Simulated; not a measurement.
# Relaxation around H on the N site in GaN

H on the N site in GaN, a crystal with space group F4̄3m: charge state +2, in a supercell of 54 atoms. The atoms were relaxed with r²SCAN.

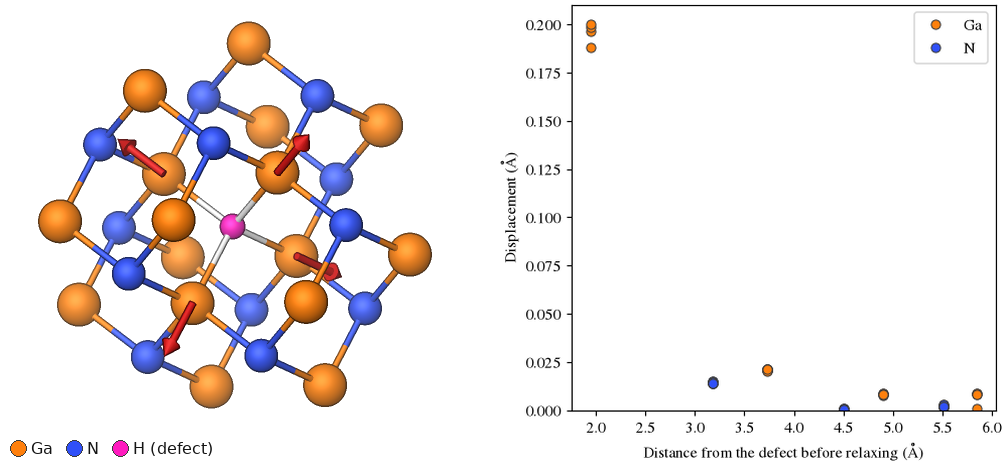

Left: the surroundings of the defect before relaxing, with arrows 7 times as long as the displacements. Right: how far each other atom moves.

The nearest neighbours of the H atom are four Ga. Their distance from it grows from 1.95 to 2.14 Å on average. The largest displacement of another atom is 0.20 Å; beyond 4.8 Å, half the shortest distance between a defect and its periodic image, no atom moves by more than 0.01 Å.

Measured cost: 5.4 min on 4 threads of Arm Neoverse V1, shared host (relaxation of atoms, r2SCAN, Ga27HN26, 54 atoms, charge +2, k-mesh 2×2×2, cutoff 500 eV).
